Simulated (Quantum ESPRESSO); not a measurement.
**Run report: AlHCl₄, fields calculation (part 1 of 2)**

The run: fields calculation of AlHCl₄ (6 atoms in the cell). Method and program: Kohn-Sham DFT of a periodic cell, LDA, GBRV 1.5 LDA, no spin polarisation (Quantum ESPRESSO 7.5).

The structure was made by swapping elements on the sites of another compound; it need not be a known phase.

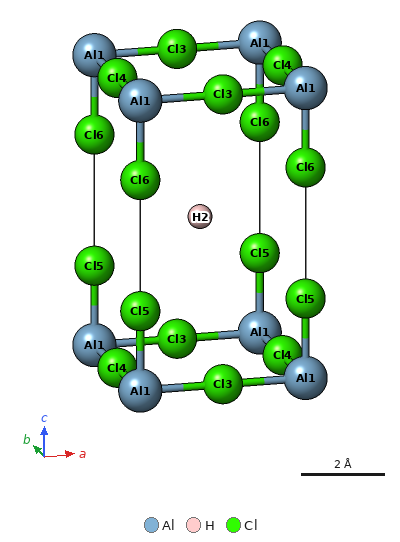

The input geometry (ball-and-stick view of the cell of the calculation, seen slightly off an axis; atoms are numbered from 1 in the order of the input). An atom can appear more than once, as a periodic image.

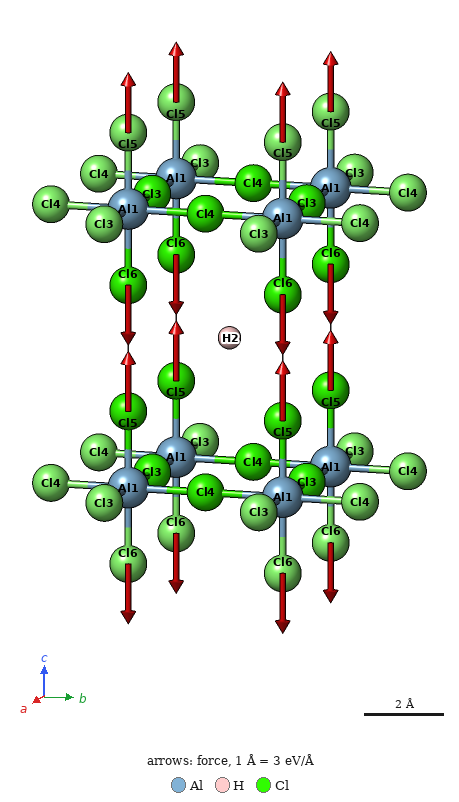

Forces on the atoms as red arrows (ball-and-stick view of the cell of the calculation, seen slightly off an axis; neighbours outside the cell are drawn fainter; atoms are numbered from 1 in the order of the input). The largest act on Cl5, Cl6 (4.78 eV/Å). The geometry is not a stationary point of this energy.

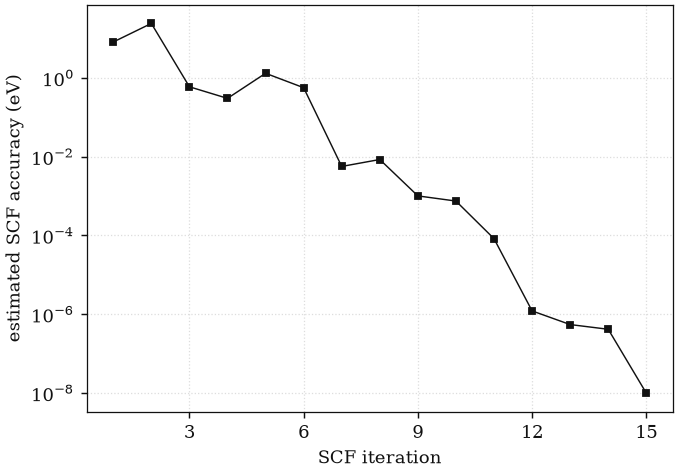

Convergence of the self-consistent field: estimated SCF accuracy against the iteration. The field takes 15 iterations in all.

The input that produced these results follows, with the program's output.

## Input
```
&CONTROL
  calculation = 'scf'
  prefix = 'pwscf'
  outdir = './tmp'
  pseudo_dir = './pseudo'
  tprnfor = .true.
  tstress = .true.
  disk_io = 'low'
/
&SYSTEM
  ibrav = 0
  nat = 6
  ntyp = 3
  ecutwfc = 45
  ecutrho = 360
  nbnd = 24
  occupations = 'smearing'
  smearing = 'gaussian'
  degauss = 0.00734986
/
&ELECTRONS
  conv_thr = 1.2d-09
  electron_maxstep = 120
  mixing_beta = 0.5
/
ATOMIC_SPECIES
Al    26.9815 al_lda_v1.uspp.F.UPF
H      1.0080 h_lda_v1.4.uspp.F.UPF
Cl    35.4500 cl_lda_v1.4.uspp.F.UPF
CELL_PARAMETERS angstrom
   4.1468143000    0.0000000000    0.0000000000
   0.0000000000    4.1468143000    0.0000000000
   0.0000000000    0.0000000000    7.2882888300
ATOMIC_POSITIONS angstrom
Al     0.0000000000    0.0000000000    0.0000000000
H      2.0734071500    2.0734071500    3.6441444150
Cl     2.0734071500    0.0000000000    0.0000000000
Cl     0.0000000000    2.0734071500    0.0000000000
Cl     0.0000000000    0.0000000000    1.9948046528
Cl     0.0000000000    0.0000000000    5.2934841772
K_POINTS automatic
7 7 4 0 0 0
```

## File pp_density.in
```
&INPUTPP
  prefix = 'pwscf'
  outdir = './tmp'
  filplot = 'density.dat'
  plot_num = 0
/
&PLOT
  nfile = 1
  filepp(1) = 'density.dat'
  iflag = 3
  output_format = 6
  fileout = 'density.cube'
/
```

## File pp_potential.in
```
&INPUTPP
  prefix = 'pwscf'
  outdir = './tmp'
  filplot = 'potential.dat'
  plot_num = 11
/
&PLOT
  nfile = 1
  filepp(1) = 'potential.dat'
  iflag = 3
  output_format = 6
  fileout = 'potential.cube'
/
```

## File pp_potential_ks.in
```
&INPUTPP
  prefix = 'pwscf'
  outdir = './tmp'
  filplot = 'potential_ks.dat'
  plot_num = 1
/
&PLOT
  nfile = 1
  filepp(1) = 'potential_ks.dat'
  iflag = 3
  output_format = 6
  fileout = 'potential_ks.cube'
/
```

Run as:
```bash
OMP_NUM_THREADS=1 pw.x -in pw.in > pw.out
OMP_NUM_THREADS=1 pp.x -in pp_density.in > pp_density.out
OMP_NUM_THREADS=1 pp.x -in pp_potential.in > pp_potential.out
OMP_NUM_THREADS=1 pp.x -in pp_potential_ks.in > pp_potential_ks.out
```

## Log
```
This program is part of the open-source Quantum ESPRESSO suite
     for quantum simulation of materials; please cite
         "P. Giannozzi et al., J. Phys.:Condens. Matter 21 395502 (2009);
         "P. Giannozzi et al., J. Phys.:Condens. Matter 29 465901 (2017);
         "P. Giannozzi et al., J. Chem. Phys. 152 154105 (2020);
          URL
     in publications or presentations arising from this work. More details at

     Message from routine setup:
     using ibrav=0 with symmetry is DISCOURAGED, use correct ibrav instead

     G-vector sticks info
     --------------------
     sticks:   dense  smooth     PW     G-vecs:    dense   smooth      PW
     Sum        1757     877    253                97631    34527    5419

     Using Slab Decomposition

     bravais-lattice index     =            0
     lattice parameter (alat)  =       7.8363  a.u.
     unit-cell volume          =     845.7682 (a.u.)^3
     number of atoms/cell      =            6
     number of atomic types    =            3
     number of electrons       =        32.00
     number of Kohn-Sham states=           24
     kinetic-energy cutoff     =      45.0000  Ry
     charge density cutoff     =     360.0000  Ry
     scf convergence threshold =      1.2E-09
     mixing beta               =       0.5000
     number of iterations used =            8  plain     mixing
     Exchange-correlation=  SLA  PZ   NOGX NOGC
                           (   1   1   0   0   0   0   0)

     celldm(1)=   7.836343  celldm(2)=   0.000000  celldm(3)=   0.000000
     celldm(4)=   0.000000  celldm(5)=   0.000000  celldm(6)=   0.000000

     crystal axes: (cart. coord. in units of alat)
               a(1) = (   1.000000   0.000000   0.000000 )
               a(2) = (   0.000000   1.000000   0.000000 )
               a(3) = (   0.000000   0.000000   1.757563 )

     reciprocal axes: (cart. coord. in units 2 pi/alat)
               b(1) = (  1.000000  0.000000  0.000000 )
               b(2) = (  0.000000  1.000000  0.000000 )
               b(3) = (  0.000000  0.000000  0.568970 )

     PseudoPot. # 1 for Al read from file:
     al_lda_v1.uspp.F.UPF
     Pseudo is Ultrasoft + core correction, Zval =  3.0
     Generated by new atomic code, or converted to UPF format
     Using radial grid of  893 points,  3 beta functions with:
                l(1) =   0
                l(2) =   1
                l(3) =   2
     Q(r) pseudized with  8 coefficients,  rinner =    0.900   0.900   0.900
                                                       0.900   0.900

     PseudoPot. # 2 for H  read from file:
     h_lda_v1.4.uspp.F.UPF
     Pseudo is Ultrasoft, Zval =  1.0
     Generated by new atomic code, or converted to UPF format
     Using radial grid of  615 points,  2 beta functions with:
                l(1) =   0
                l(2) =   0
     Q(r) pseudized with  8 coefficients,  rinner =    0.700

     PseudoPot. # 3 for Cl read from file:
     cl_lda_v1.4.uspp.F.UPF
     Pseudo is Ultrasoft + core correction, Zval =  7.0
     Generated by new atomic code, or converted to UPF format
     Using radial grid of  909 points,  6 beta functions with:
                l(1) =   0
                l(2) =   0
                l(3) =   1
                l(4) =   1
                l(5) =   2
                l(6) =   2
     Q(r) pseudized with  8 coefficients,  rinner =    1.300   1.300   1.300
                                                       1.300   1.300

     atomic species   valence    mass     pseudopotential
     Al                3.00    26.98150     Al( 1.00)
     H                 1.00     1.00800     H ( 1.00)
     Cl                7.00    35.45000     Cl( 1.00)

     16 Sym. Ops., with inversion, found

   Cartesian axes

     site n.     atom                  positions (alat units)
         1        Al     tau(   1) = (   0.0000000   0.0000000   0.0000000  )
         2        H      tau(   2) = (   0.5000000   0.5000000   0.8787817  )
         3        Cl     tau(   3) = (   0.5000000   0.0000000   0.0000000  )
         4        Cl     tau(   4) = (   0.0000000   0.5000000   0.0000000  )
         5        Cl     tau(   5) = (   0.0000000   0.0000000   0.4810451  )
         6        Cl     tau(   6) = (   0.0000000   0.0000000   1.2765183  )

     number of k points=    30  Gaussian smearing, width (Ry)=  0.0073
                       cart. coord. in units 2pi/alat
        k(    1) = (   0.0000000   0.0000000   0.0000000), wk =   0.0102041
        k(    2) = (   0.0000000   0.0000000   0.1422424), wk =   0.0204082
        k(    3) = (   0.0000000   0.0000000  -0.2844848), wk =   0.0102041
        k(    4) = (   0.0000000   0.1428571   0.0000000), wk =   0.0408163
        k(    5) = (   0.0000000   0.1428571   0.1422424), wk =   0.0816327
        k(    6) = (   0.0000000   0.1428571  -0.2844848), wk =   0.0408163
        k(    7) = (   0.0000000   0.2857143   0.0000000), wk =   0.0408163
        k(    8) = (   0.0000000   0.2857143   0.1422424), wk =   0.0816327
        k(    9) = (   0.0000000   0.2857143  -0.2844848), wk =   0.0408163
        k(   10) = (   0.0000000   0.4285714   0.0000000), wk =   0.0408163
        k(   11) = (   0.0000000   0.4285714   0.1422424), wk =   0.0816327
        k(   12) = (   0.0000000   0.4285714  -0.2844848), wk =   0.0408163
        k(   13) = (   0.1428571   0.1428571   0.0000000), wk =   0.0408163
        k(   14) = (   0.1428571   0.1428571   0.1422424), wk =   0.0816327
        k(   15) = (   0.1428571   0.1428571  -0.2844848), wk =   0.0408163
        k(   16) = (   0.1428571   0.2857143   0.0000000), wk =   0.0816327
        k(   17) = (   0.1428571   0.2857143   0.1422424), wk =   0.1632653
        k(   18) = (   0.1428571   0.2857143  -0.2844848), wk =   0.0816327
        k(   19) = (   0.1428571   0.4285714   0.0000000), wk =   0.0816327
        k(   20) = (   0.1428571   0.4285714   0.1422424), wk =   0.1632653
        k(   21) = (   0.1428571   0.4285714  -0.2844848), wk =   0.0816327
        k(   22) = (   0.2857143   0.2857143   0.0000000), wk =   0.0408163
        k(   23) = (   0.2857143   0.2857143   0.1422424), wk =   0.0816327
        k(   24) = (   0.2857143   0.2857143  -0.2844848), wk =   0.0408163
        k(   25) = (   0.2857143   0.4285714   0.0000000), wk =   0.0816327
        k(   26) = (   0.2857143   0.4285714   0.1422424), wk =   0.1632653
        k(   27) = (   0.2857143   0.4285714  -0.2844848), wk =   0.0816327
        k(   28) = (   0.4285714   0.4285714   0.0000000), wk =   0.0408163
        k(   29) = (   0.4285714   0.4285714   0.1422424), wk =   0.0816327
        k(   30) = (   0.4285714   0.4285714  -0.2844848), wk =   0.0408163

     Dense  grid:    97631 G-vectors     FFT dimensions: (  48,  48,  90)

     Smooth grid:    34527 G-vectors     FFT dimensions: (  36,  36,  60)

     Initial potential from superposition of free atoms

     starting charge      31.9978, renormalised to      32.0000

     negative rho (up, down):  5.470E-02 0.000E+00
     Starting wfcs are   21 randomized atomic wfcs +    3 random wfcs

     Self-consistent Calculation

     iteration #  1     ecut=    45.00 Ry     beta= 0.50
     Davidson diagonalization with overlap
     ethr =  1.00E-02,  avg # of iterations =  7.8

     negative rho (up, down):  5.655E-02 0.000E+00

     total energy              =    -140.67441585 Ry
     estimated scf accuracy    <       0.59303701 Ry

     iteration #  2     ecut=    45.00 Ry     beta= 0.50
     Davidson diagonalization with overlap
     ethr =  1.85E-03,  avg # of iterations =  3.1

     negative rho (up, down):  5.595E-02 0.000E+00

     total energy              =    -140.77893611 Ry
     estimated scf accuracy    <       1.74910200 Ry

     iteration #  3     ecut=    45.00 Ry     beta= 0.50
     Davidson diagonalization with overlap
     ethr =  1.85E-03,  avg # of iterations =  1.9

     negative rho (up, down):  5.560E-02 0.000E+00

     total energy              =    -140.89151695 Ry
     estimated scf accuracy    <       0.04354584 Ry

     iteration #  4     ecut=    45.00 Ry     beta= 0.50
     Davidson diagonalization with overlap
     ethr =  1.36E-04,  avg # of iterations =  3.8

     negative rho (up, down):  5.529E-02 0.000E+00

     total energy              =    -140.89338157 Ry
     estimated scf accuracy    <       0.02240937 Ry

     iteration #  5     ecut=    45.00 Ry     beta= 0.50
     Davidson diagonalization with overlap
     ethr =  7.00E-05,  avg # of iterations =  1.2

     negative rho (up, down):  5.508E-02 0.000E+00

     total energy              =    -140.88856087 Ry
     estimated scf accuracy    <       0.09617568 Ry

     iteration #  6     ecut=    45.00 Ry     beta= 0.50
     Davidson diagonalization with overlap
     ethr =  7.00E-05,  avg # of iterations =  1.5

     negative rho (up, down):  5.505E-02 0.000E+00

     total energy              =    -140.89539561 Ry
     estimated scf accuracy    <       0.04079525 Ry

     iteration #  7     ecut=    45.00 Ry     beta= 0.50
     Davidson diagonalization with overlap
     ethr =  7.00E-05,  avg # of iterations =  1.0

     negative rho (up, down):  5.502E-02 0.000E+00

     total energy              =    -140.89760062 Ry
     estimated scf accuracy    <       0.00041096 Ry

     iteration #  8     ecut=    45.00 Ry     beta= 0.50
     Davidson diagonalization with overlap
     ethr =  1.28E-06,  avg # of iterations =  7.4

     negative rho (up, down):  5.500E-02 0.000E+00

     total energy              =    -140.89755836 Ry
     estimated scf accuracy    <       0.00061463 Ry

     iteration #  9     ecut=    45.00 Ry     beta= 0.50
     Davidson diagonalization with overlap
     ethr =  1.28E-06,  avg # of iterations =  1.0

     negative rho (up, down):  5.498E-02 0.000E+00

     total energy              =    -140.89759576 Ry
     estimated scf accuracy    <       0.00007708 Ry

     iteration # 10     ecut=    45.00 Ry     beta= 0.50
     Davidson diagonalization with overlap
     ethr =  2.41E-07,  avg # of iterations =  1.2

     negative rho (up, down):  5.497E-02 0.000E+00

     total energy              =    -140.89760499 Ry
     estimated scf accuracy    <       0.00005417 Ry

     iteration # 11     ecut=    45.00 Ry     beta= 0.50
     Davidson diagonalization with overlap
     ethr =  1.69E-07,  avg # of iterations =  1.0

     negative rho (up, down):  5.495E-02 0.000E+00

     total energy              =    -140.89760648 Ry
     estimated scf accuracy    <       0.00000605 Ry

     iteration # 12     ecut=    45.00 Ry     beta= 0.50
     Davidson diagonalization with overlap
     ethr =  1.89E-08,  avg # of iterations =  4.0

     negative rho (up, down):  5.495E-02 0.000E+00

     total energy              =    -140.89760866 Ry
     estimated scf accuracy    <       0.00000009 Ry

     iteration # 13     ecut=    45.00 Ry     beta= 0.50
     Davidson diagonalization with overlap
     ethr =  2.94E-10,  avg # of iterations =  2.6

     negative rho (up, down):  5.494E-02 0.000E+00

     total energy              =    -140.89760868 Ry
     estimated scf accuracy    <       0.00000004 Ry

     iteration # 14     ecut=    45.00 Ry     beta= 0.50
     Davidson diagonalization with overlap
     ethr =  1.34E-10,  avg # of iterations =  1.0

     negative rho (up, down):  5.492E-02 0.000E+00

     total energy              =    -140.89760868 Ry
     estimated scf accuracy    <       0.00000003 Ry

     iteration # 15     ecut=    45.00 Ry     beta= 0.50
     Davidson diagonalization with overlap
     ethr =  8.17E-11,  avg # of iterations =  1.0
```

Run time: the Quantum ESPRESSO run behind this (6 atoms in its input) needed 65 s on one thread of Intel Xeon Platinum 8488C (Sapphire Rapids). The host was shared with other jobs.
